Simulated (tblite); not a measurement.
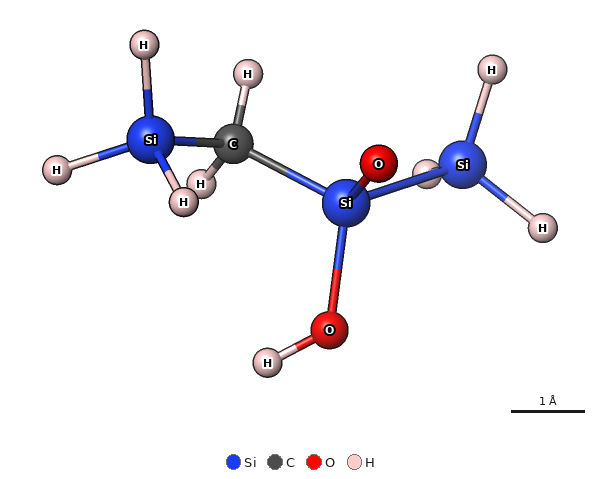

*The starting structure (ball-and-stick view, seen at a tilt).*

Bond lengths as drawn: C–H 1.05 to 1.07 Å, C–Si 1.81 to 1.82 Å, H–O 0.97 Å, H–Si 1.39 to 1.43 Å, O–Si 1.77 Å and Si–Si 2.21 Å.

**CH9O2Si3: geometry relaxation**

CH9O2Si3, multiplicity 2, computed with GFN2-xTB geometry optimisation, gas phase (tblite 0.8.0).

The program's output:
```
step      E/eV     max force
  0    -544.55804    8.576
  1    -546.07558    4.002
  2    -545.86505   11.990
  3    -546.44412    1.250
  4    -546.48217    0.747
  5    -546.52362    0.707
  6    -546.54237    0.650
  7    -546.56128    0.347
  8    -546.57287    0.383
  9    -546.58804    0.416
 10    -546.59776    0.349
 11    -546.60754    0.294
 12    -546.61570    0.199
 13    -546.62150    0.224
 14    -546.62567    0.170
 15    -546.62973    0.193
 16    -546.63381    0.179
 17    -546.63717    0.148
 18    -546.63979    0.119
 19    -546.64231    0.116
 20    -546.64529    0.144
 21    -546.64826    0.178
 22    -546.65055    0.181
 23    -546.65245    0.125
 24    -546.65458    0.132
 25    -546.65692    0.182
 26    -546.65933    0.172
 27    -546.66166    0.147
 28    -546.66397    0.142
 29    -546.66657    0.177
 30    -546.66937    0.220
 31    -546.67173    0.196
 32    -546.67371    0.146
 33    -546.67593    0.144
 34    -546.67817    0.155
 35    -546.67978    0.123
 36    -546.68073    0.074
 37    -546.68152    0.091
 38    -546.68286    0.179
 39    -546.68550    0.279
 40    -546.69011    0.358
 41    -546.69503    0.284
 42    -546.70012    0.215
 43    -546.68636    1.211
 44    -546.70403    0.235
 45    -546.70652    0.207
 46    -546.71762    1.243
 47    -546.71277    0.596
 48    -546.73112    0.103
 49    -546.73531    0.462
 50    -546.73826    0.434
 51    -546.74494    0.175
 52    -546.74866    0.349
 53    -546.75617    0.185
 54    -546.76375    0.190
 55    -546.76814    0.294
 56    -546.76304    0.781
 57    -546.77096    0.140
 58    -546.77187    0.135
 59    -546.77579    0.186
 60    -546.77703    0.145
 61    -546.77989    0.111
 62    -546.78136    0.121
 63    -546.78317    0.114
 64    -546.78490    0.084
 65    -546.78640    0.274
 66    -546.78712    0.168
 67    -546.78850    0.083
 68    -546.78923    0.063
 69    -546.79003    0.053
 70    -546.79079    0.086
 71    -546.79232    0.110
 72    -546.79374    0.145
 73    -546.79466    0.132
 74    -546.79524    0.061
 75    -546.79560    0.047
 76    -546.79594    0.042
 77    -546.79642    0.057
 78    -546.79703    0.057
 79    -546.79770    0.056
 80    -546.79827    0.067
 81    -546.79869    0.054
 82    -546.79898    0.042
 83    -546.79923    0.047
 84    -546.79951    0.062
 85    -546.79980    0.066
 86    -546.80017    0.058
 87    -546.80067    0.063
 88    -546.80138    0.074
 89    -546.80236    0.084
 90    -546.80358    0.092
 91    -546.80487    0.086
 92    -546.80609    0.078
 93    -546.80729    0.106
 94    -546.80857    0.131
 95    -546.80993    0.120
 96    -546.80969    0.140
 97    -546.81254    0.167
 98    -546.81385    0.150
 99    -546.81650    0.158
100    -546.81787    0.114
101    -546.81877    0.076
102    -546.81969    0.066
103    -546.82042    0.066
104    -546.82165    0.077
105    -546.82232    0.074
106    -546.82355    0.054
107    -546.82422    0.046
108    -546.82465    0.042
109    -546.82489    0.033
110    -546.82512    0.041
111    -546.82538    0.042
112    -546.82560    0.043
113    -546.82579    0.033
114    -546.82593    0.025
115    -546.82606    0.025
116    -546.82621    0.032
117    -546.82639    0.036
118    -546.82660    0.037
119    -546.82688    0.050
120    -546.82723    0.056
121    -546.82753    0.047
122    -546.82774    0.029
123    -546.82788    0.027
124    -546.82798    0.032
125    -546.82809    0.042
126    -546.82823    0.039
127    -546.82839    0.031
128    -546.82854    0.025
129    -546.82863    0.025
130    -546.82870    0.019
131    -546.82875    0.021
132    -546.82882    0.026
133    -546.82893    0.025
134    -546.82909    0.029
135    -546.82927    0.027
136    -546.82941    0.024
137    -546.82948    0.019
138    -546.82953    0.018
139    -546.82956    0.011
140    -546.82959    0.010
141    -546.82961    0.013
142    -546.82963    0.013
143    -546.82965    0.010
144    -546.82966    0.007
```

Trajectory as extended XYZ (Å, eV, eV/Å), 15 of the 25 frames kept, from step=0 to step=144:
```
15
Properties=species:S:1:pos:R:3:forces:R:3 step=0 energy=-544.55804
Si    0.4138   -1.2113    0.0295    0.2700  -3.7660  -7.7000
Si   -1.3152   -1.0834    1.4039   -0.5190  -0.7800   0.8720
C     1.5139    0.2265    0.2553    0.3470   0.0150   1.6320
Si    2.5823    0.4517   -1.1908    0.7260  -0.4070  -1.7370
O     1.3155   -2.7091    0.3287   -0.8300   1.9140   0.0960
O    -0.1729   -1.2125   -1.6450    1.5680   0.0250   6.0420
H    -2.2049   -0.0973    0.9819   -0.9800   1.2280  -0.5360
H    -0.8474   -0.7494    2.7111    0.3460   0.2380   0.8070
H    -1.9877   -2.3381    1.4613   -0.2960  -0.7100   0.0040
H     0.9384    1.0846    0.4162   -0.7980   1.2390   0.3730
H     2.1184    0.0541    1.1231    0.2620   0.0520   0.6720
H     2.1605    1.5668   -1.9539   -0.3410   0.9110  -0.4840
H     3.9260    0.6586   -0.7635    0.9110   0.1500   0.3920
H     2.5275   -0.7086   -2.0298    0.1740  -0.4270  -0.2900
H     2.2793   -2.7721    0.4098   -0.8370   0.3180  -0.1420
15
Properties=species:S:1:pos:R:3:forces:R:3 step=12 energy=-546.61570
Si    0.4639   -1.2851   -0.1859    0.0840   0.0800   0.0340
Si   -1.3120   -1.1129    1.4175    0.0030  -0.0100  -0.0030
C     1.5416    0.2157    0.2925   -0.1730  -0.0090   0.0270
Si    2.6379    0.4817   -1.2372   -0.0340  -0.0120   0.1240
O     1.2059   -2.6190    0.3923   -0.0510  -0.1350   0.1300
O    -0.3100   -1.3337   -1.4923   -0.1210   0.0170  -0.0810
H    -2.1873   -0.0557    0.9388   -0.0250   0.0620  -0.0370
H    -0.7795   -0.7501    2.7263    0.0920   0.0030   0.0790
H    -1.9745   -2.4032    1.4515   -0.0090  -0.0840   0.0060
H     0.8955    1.0694    0.4745   -0.0010   0.1240  -0.1220
H     2.1030    0.0705    1.2160    0.0290  -0.1430  -0.1360
H     2.1517    1.6246   -1.9951   -0.0010   0.0860  -0.0150
H     4.0117    0.6676   -0.7711    0.1280   0.0960   0.0540
H     2.6478   -0.7032   -2.0846    0.0470  -0.0620  -0.0680
H     2.1520   -2.7060    0.3943    0.0310  -0.0130   0.0100
15
Properties=species:S:1:pos:R:3:forces:R:3 step=18 energy=-546.63979
Si    0.4407   -1.2922   -0.1913   -0.0420   0.0340  -0.0700
Si   -1.3173   -1.1188    1.4318    0.0440   0.0050  -0.0230
C     1.5156    0.2158    0.2702    0.0060  -0.0910  -0.0760
Si    2.6581    0.4925   -1.2215    0.0270   0.0200  -0.0740
O     1.1703   -2.6189    0.4419   -0.0080   0.0980  -0.0270
O    -0.3687   -1.3603   -1.4791    0.0830  -0.0150   0.0790
H    -2.1684   -0.0500    0.9286   -0.0260   0.0010   0.0410
H    -0.7384   -0.7609    2.7248    0.0120  -0.0040   0.0400
H    -1.9585   -2.4214    1.4530   -0.0310  -0.0160   0.0380
H     0.8958    1.0945    0.4442    0.0670  -0.0860   0.0000
H     2.0917    0.0246    1.1757   -0.0870   0.0390  -0.0100
H     2.1681    1.6341   -1.9840    0.0200   0.0650  -0.0050
H     4.0384    0.7063   -0.7630   -0.0340   0.0600   0.0700
H     2.7022   -0.6795   -2.0922    0.0230  -0.0500   0.0000
H     2.1178   -2.7053    0.3986   -0.0530  -0.0570   0.0160
15
Properties=species:S:1:pos:R:3:forces:R:3 step=30 energy=-546.66937
Si    0.3978   -1.2986   -0.2496    0.0620   0.0670   0.2000
Si   -1.2923   -1.1305    1.4660   -0.0140  -0.0110   0.0120
C     1.5081    0.1889    0.1814   -0.0400   0.0310  -0.0220
Si    2.7112    0.5331   -1.2472   -0.0340  -0.0160   0.0740
O     1.0700   -2.5848    0.5151   -0.0190  -0.0510  -0.0110
O    -0.4115   -1.4359   -1.5268    0.0100   0.0070  -0.1260
H    -2.1732   -0.0604    1.0224   -0.0230   0.0500  -0.0040
H    -0.6735   -0.7958    2.7469    0.0530   0.0110   0.0130
H    -1.9631   -2.4183    1.5304    0.0030  -0.0290  -0.0030
H     0.9065    1.0801    0.3479   -0.0270  -0.0360   0.0410
H     2.0541   -0.0116    1.1050   -0.0650   0.0360  -0.0480
H     2.2489    1.6883   -2.0038   -0.0530   0.0310  -0.0900
H     4.0165    0.8496   -0.6624    0.1070   0.0030   0.0370
H     2.8575   -0.6432   -2.0977    0.0360  -0.0350  -0.0450
H     1.9904   -2.8003    0.4101    0.0030  -0.0570  -0.0290
15
Properties=species:S:1:pos:R:3:forces:R:3 step=42 energy=-546.70012
Si    0.3936   -1.3055   -0.2586   -0.0420  -0.0210  -0.0420
Si   -1.2612   -1.1303    1.4977    0.0250   0.0190   0.0110
C     1.4675    0.2089    0.1400   -0.0210   0.0480  -0.0120
Si    2.7256    0.5736   -1.2405    0.0540  -0.0350   0.0380
O     1.0048   -2.5643    0.6023    0.1830  -0.0640  -0.0940
O    -0.2986   -1.4377   -1.6043   -0.0230  -0.1080  -0.0240
H    -2.1680   -0.0365    1.1583    0.0280  -0.0210  -0.0330
H    -0.5279   -0.8157    2.7231    0.0040  -0.0020   0.0210
H    -1.9446   -2.4131    1.6025    0.0180   0.0270  -0.0250
H     0.8169    1.0731    0.2481    0.0100   0.0540   0.0680
H     1.9596    0.0404    1.0969    0.0480   0.1130  -0.0400
H     2.2693    1.6614   -2.1087   -0.0410  -0.0760   0.0780
H     3.9721    0.9626   -0.5713    0.0550   0.1000   0.0550
H     3.0755   -0.5928   -2.0496   -0.0990  -0.0750   0.0000
H     1.7627   -3.0634    0.3016   -0.2000   0.0420  -0.0010
15
Properties=species:S:1:pos:R:3:forces:R:3 step=54 energy=-546.76375
Si    0.4473   -1.2800   -0.2557   -0.0820  -0.1680  -0.0370
Si   -1.1870   -1.0989    1.4862   -0.0370   0.0320   0.0460
C     1.4326    0.2830    0.1939   -0.0040  -0.0620  -0.0240
Si    2.7145    0.5455   -1.1775    0.0070   0.0190  -0.0260
O     1.1563   -2.5146    0.5668    0.1590  -0.0510  -0.0600
O    -0.1959   -1.5106   -1.6136    0.0010   0.0410   0.0220
H    -2.0993   -0.0157    1.1257    0.0460  -0.0140   0.0210
H    -0.4455   -0.8065    2.7144   -0.0830  -0.0110  -0.0100
H    -1.8828   -2.3785    1.5561    0.0200   0.0260   0.0210
H     0.7617    1.1378    0.2373    0.0080  -0.0100   0.0540
H     1.9050    0.1709    1.1667   -0.0310   0.0030   0.0050
H     2.1579    1.5323   -2.0955    0.0340   0.0520  -0.0750
H     3.9475    1.0404   -0.5534    0.0150   0.0160  -0.0120
H     3.0143   -0.6886   -1.9013    0.0510   0.0050   0.0370
H     1.5207   -3.2560    0.0875   -0.1050   0.1240   0.0390
15
Properties=species:S:1:pos:R:3:forces:R:3 step=60 energy=-546.77703
Si    0.4307   -1.3033   -0.2706    0.0290   0.0410  -0.0060
Si   -1.1790   -1.0939    1.5073    0.0120  -0.0120  -0.0160
C     1.4199    0.2666    0.1622   -0.0020   0.0420   0.0170
Si    2.7278    0.5715   -1.1810   -0.0190  -0.0190  -0.0190
O     1.1721   -2.5123    0.5618    0.0640  -0.0570  -0.1170
O    -0.1952   -1.5498   -1.6334   -0.0470   0.0050   0.0510
H    -2.0881   -0.0089    1.1641   -0.0080   0.0550  -0.0190
H    -0.4426   -0.8190    2.7374   -0.0060   0.0210   0.0360
H    -1.8761   -2.3690    1.5917   -0.0220  -0.0370  -0.0010
H     0.7567    1.1271    0.2120   -0.0720  -0.0160   0.0060
H     1.8780    0.1607    1.1429    0.0260  -0.0410  -0.0080
H     2.1973    1.5479   -2.1349    0.0340  -0.0460   0.0230
H     3.9324    1.0997   -0.5268   -0.0050   0.0320   0.0000
H     3.0850   -0.6702   -1.8628    0.0310   0.0020  -0.0070
H     1.4285   -3.2865    0.0680   -0.0150   0.0300   0.0610
15
Properties=species:S:1:pos:R:3:forces:R:3 step=72 energy=-546.79374
Si    0.4386   -1.3112   -0.2716   -0.0550  -0.0030  -0.0620
Si   -1.1744   -1.0874    1.5113   -0.0350   0.0190   0.0190
C     1.4132    0.2640    0.1622   -0.0080  -0.0300   0.0080
Si    2.7338    0.5742   -1.1684   -0.0170  -0.0080  -0.0030
O     1.2986   -2.4920    0.4750    0.0230  -0.1250  -0.0700
O    -0.3104   -1.5502   -1.5745    0.0620   0.0020   0.0900
H    -2.0455    0.0224    1.1358    0.0130  -0.0330   0.0050
H    -0.4822   -0.8006    2.7680   -0.0040  -0.0160  -0.0260
H    -1.8854   -2.3605    1.5856    0.0090   0.0460   0.0050
H     0.7285    1.1080    0.2261    0.0380  -0.0030  -0.0080
H     1.8767    0.1390    1.1390    0.0030   0.0260  -0.0160
H     2.2051    1.5008   -2.1692   -0.0060  -0.0200   0.0180
H     3.9087    1.1618   -0.5097   -0.0160   0.0230   0.0010
H     3.1469   -0.6709   -1.8142    0.0140   0.0000   0.0150
H     1.3951   -3.3369    0.0423   -0.0200   0.1210   0.0250
15
Properties=species:S:1:pos:R:3:forces:R:3 step=84 energy=-546.79951
Si    0.4398   -1.3227   -0.2662   -0.0020  -0.0220   0.0150
Si   -1.1721   -1.0773    1.5240    0.0090  -0.0060  -0.0130
C     1.4145    0.2528    0.1569   -0.0120  -0.0120   0.0030
Si    2.7446    0.5723   -1.1598    0.0120   0.0170   0.0050
O     1.3269   -2.5191    0.4246   -0.0390   0.0470  -0.0130
O    -0.3456   -1.5625   -1.5460    0.0050   0.0140  -0.0080
H    -2.0343    0.0356    1.1453    0.0110   0.0040   0.0080
H    -0.4585   -0.8056    2.7704   -0.0060   0.0030  -0.0030
H    -1.9058   -2.3346    1.6070   -0.0010   0.0010   0.0070
H     0.7287    1.0968    0.1993   -0.0010   0.0040   0.0010
H     1.8713    0.1542    1.1391    0.0040  -0.0240   0.0040
H     2.1919    1.4425   -2.1958   -0.0130  -0.0160  -0.0120
H     3.8588    1.2494   -0.4827    0.0140   0.0250  -0.0100
H     3.2505   -0.6604   -1.7600   -0.0090  -0.0180   0.0260
H     1.3368   -3.3610   -0.0185    0.0260  -0.0160  -0.0090
15
Properties=species:S:1:pos:R:3:forces:R:3 step=90 energy=-546.80358
Si    0.4360   -1.3199   -0.2680    0.0000   0.0140  -0.0560
Si   -1.1700   -1.0788    1.5129   -0.0320   0.0170   0.0640
C     1.4203    0.2435    0.1776   -0.0010   0.0240  -0.0290
Si    2.7456    0.5649   -1.1433    0.0310   0.0090  -0.0330
O     1.3239   -2.5258    0.3944    0.0130  -0.0910   0.0070
O    -0.3501   -1.5273   -1.5533    0.0000   0.0060  -0.0090
H    -2.0151    0.0546    1.1520    0.0070  -0.0290  -0.0080
H    -0.4413   -0.8014    2.7500   -0.0060  -0.0160   0.0050
H    -1.9242   -2.3246    1.6225    0.0230   0.0380  -0.0160
H     0.7297    1.0832    0.2065    0.0090   0.0530   0.0470
H     1.8710    0.1492    1.1633   -0.0160  -0.0320  -0.0190
H     2.1470    1.3642   -2.2137    0.0270  -0.0430   0.0130
H     3.8408    1.3214   -0.5110   -0.0630  -0.0330  -0.0250
H     3.2870   -0.6843   -1.6843   -0.0060   0.0490   0.0420
H     1.3470   -3.3584   -0.0679    0.0150   0.0340   0.0180
15
Properties=species:S:1:pos:R:3:forces:R:3 step=102 energy=-546.81969
Si    0.4030   -1.3148   -0.3124   -0.0130   0.0220   0.0030
Si   -1.1431   -1.0610    1.5362   -0.0030   0.0060   0.0110
C     1.4148    0.2194    0.1921    0.0180  -0.0010   0.0010
Si    2.7516    0.5594   -1.1104    0.0360  -0.0170  -0.0250
O     1.2758   -2.5712    0.2754    0.0160   0.0000   0.0390
O    -0.4122   -1.4517   -1.5885    0.0030   0.0180  -0.0020
H    -1.9530    0.1015    1.1926    0.0060   0.0180   0.0030
H    -0.3662   -0.8244    2.7524   -0.0040  -0.0040   0.0020
H    -1.9699   -2.2533    1.6809    0.0250  -0.0350  -0.0300
H     0.7513    1.0796    0.2718   -0.0020  -0.0250  -0.0230
H     1.8642    0.0655    1.1709    0.0320  -0.0160  -0.0050
H     2.1079    1.0247   -2.3362    0.0250  -0.0360   0.0000
H     3.6538    1.6046   -0.6004   -0.0600  -0.0110   0.0250
H     3.5536   -0.6449   -1.3495   -0.0530   0.0310   0.0000
H     1.3160   -3.3727   -0.2373   -0.0230   0.0490   0.0000
15
Properties=species:S:1:pos:R:3:forces:R:3 step=114 energy=-546.82593
Si    0.3879   -1.2975   -0.3170   -0.0040  -0.0050  -0.0020
Si   -1.1346   -1.0550    1.5420   -0.0080  -0.0020  -0.0010
C     1.4195    0.2158    0.1975    0.0100  -0.0030  -0.0010
Si    2.7450    0.5486   -1.1154   -0.0090   0.0120   0.0110
O     1.2348   -2.5688    0.2795    0.0030   0.0120   0.0050
O    -0.4045   -1.4116   -1.6095   -0.0020   0.0070   0.0130
H    -1.9402    0.1175    1.2200   -0.0060  -0.0040   0.0090
H    -0.3578   -0.8384    2.7614   -0.0040  -0.0050   0.0070
H    -1.9453   -2.2619    1.6552    0.0050  -0.0070  -0.0180
H     0.7659    1.0798    0.3010    0.0090   0.0040  -0.0200
H     1.8890    0.0397    1.1631   -0.0010   0.0000   0.0070
H     2.1252    0.9043   -2.3870   -0.0010   0.0010   0.0080
H     3.5599    1.6637   -0.6120    0.0080   0.0060  -0.0230
H     3.5958   -0.6313   -1.2739    0.0100  -0.0090   0.0020
H     1.3068   -3.3443   -0.2672   -0.0110  -0.0070   0.0020
15
Properties=species:S:1:pos:R:3:forces:R:3 step=126 energy=-546.82823
Si    0.3869   -1.2829   -0.3159    0.0150   0.0130   0.0180
Si   -1.1335   -1.0558    1.5473    0.0010  -0.0090   0.0020
C     1.4312    0.2216    0.2018   -0.0120  -0.0150  -0.0050
Si    2.7569    0.5441   -1.1136   -0.0130  -0.0140   0.0150
O     1.2264   -2.5672    0.2642   -0.0030   0.0380   0.0090
O    -0.4212   -1.3820   -1.5999    0.0000   0.0060   0.0000
H    -1.9464    0.1208    1.2608   -0.0060  -0.0140  -0.0010
H    -0.3654   -0.8651    2.7772   -0.0060  -0.0160  -0.0040
H    -1.9232   -2.2804    1.6061   -0.0070   0.0120   0.0070
H     0.7821    1.0906    0.2951    0.0060  -0.0050  -0.0080
H     1.8908    0.0468    1.1726    0.0110   0.0090  -0.0130
H     2.1284    0.8192   -2.4000    0.0000  -0.0050  -0.0140
H     3.5274    1.7148   -0.6734    0.0160   0.0040   0.0040
H     3.6479   -0.6140   -1.2087    0.0000   0.0070  -0.0020
H     1.2591   -3.3499   -0.2759   -0.0010  -0.0100  -0.0080
15
Properties=species:S:1:pos:R:3:forces:R:3 step=132 energy=-546.82882
Si    0.3863   -1.2758   -0.3145   -0.0040   0.0060   0.0110
Si   -1.1364   -1.0597    1.5496   -0.0140  -0.0130   0.0030
C     1.4352    0.2232    0.1990    0.0130   0.0200  -0.0080
Si    2.7599    0.5435   -1.1177   -0.0060  -0.0090   0.0000
O     1.2230   -2.5592    0.2674    0.0140  -0.0070   0.0150
O    -0.4242   -1.3676   -1.5973   -0.0090  -0.0060  -0.0120
H    -1.9597    0.1121    1.2722    0.0090  -0.0060   0.0000
H    -0.3726   -0.8834    2.7841   -0.0010  -0.0050  -0.0080
H    -1.9258   -2.2849    1.5981   -0.0040   0.0010   0.0030
H     0.7866    1.0923    0.2890    0.0070   0.0130   0.0080
H     1.9004    0.0525    1.1675   -0.0080   0.0050   0.0020
H     2.1328    0.8091   -2.4071    0.0020  -0.0040  -0.0070
H     3.5301    1.7165   -0.6826    0.0070   0.0070   0.0030
H     3.6568   -0.6101   -1.2059    0.0000  -0.0060  -0.0030
H     1.2549   -3.3479   -0.2642   -0.0050   0.0020  -0.0090
15
Properties=species:S:1:pos:R:3:forces:R:3 step=144 energy=-546.82966
Si    0.3888   -1.2590   -0.3050   -0.0020  -0.0010   0.0030
Si   -1.1486   -1.0763    1.5504    0.0050   0.0010  -0.0010
C     1.4410    0.2413    0.2007   -0.0010  -0.0030  -0.0040
Si    2.7637    0.5382   -1.1237    0.0000  -0.0030  -0.0010
O     1.2312   -2.5412    0.2744    0.0020   0.0030   0.0060
O    -0.4246   -1.3588   -1.5858   -0.0020   0.0020  -0.0010
H    -1.9686    0.0983    1.2783    0.0010   0.0000   0.0050
H    -0.3868   -0.9151    2.7879   -0.0020  -0.0020  -0.0020
H    -1.9375   -2.3024    1.5832    0.0010   0.0030  -0.0010
H     0.7994    1.1159    0.2889   -0.0010  -0.0020  -0.0020
H     1.9077    0.0728    1.1689   -0.0060   0.0020   0.0020
H     2.1354    0.7961   -2.4143    0.0010   0.0010  -0.0020
H     3.5478    1.7078   -0.7028    0.0010  -0.0030   0.0000
H     3.6477   -0.6259   -1.2078    0.0010   0.0010   0.0020
H     1.2510   -3.3313   -0.2558    0.0040   0.0010  -0.0060
```

The run was set up as follows.

Input file:
```
{"job": {"kind": "relax", "xc": "GFN2-xTB", "basis": "xTB"}, "charge": 0, "multiplicity": 2}
Si     0.413842    -1.211340     0.029508
Si    -1.315161    -1.083373     1.403867
C      1.513938     0.226507     0.255286
Si     2.582343     0.451735    -1.190770
O      1.315499    -2.709141     0.328700
O     -0.172933    -1.212480    -1.644992
H     -2.204882    -0.097288     0.981861
H     -0.847421    -0.749356     2.711076
H     -1.987688    -2.338067     1.461350
H      0.938363     1.084585     0.416161
H      2.118353     0.054089     1.123066
H      2.160480     1.566839    -1.953931
H      3.925965     0.658556    -0.763547
H      2.527493    -0.708637    -2.029804
H      2.279287    -2.772075     0.409811
```

The first line tells a small driver script what to run in tblite; the rest is the geometry in Å.

Launch command:
```bash
OMP_NUM_THREADS=1 python <driver script> task.json out
```

Results in brief:

- outcome: converged
- total energy: −546.8297 eV
- hardware: 1 CPU thread, shared host
- wall time: 3.6 s
- peak memory: 0.18 GiB

Hardware used: one thread of Arm Neoverse V2. The machine was shared with other jobs.
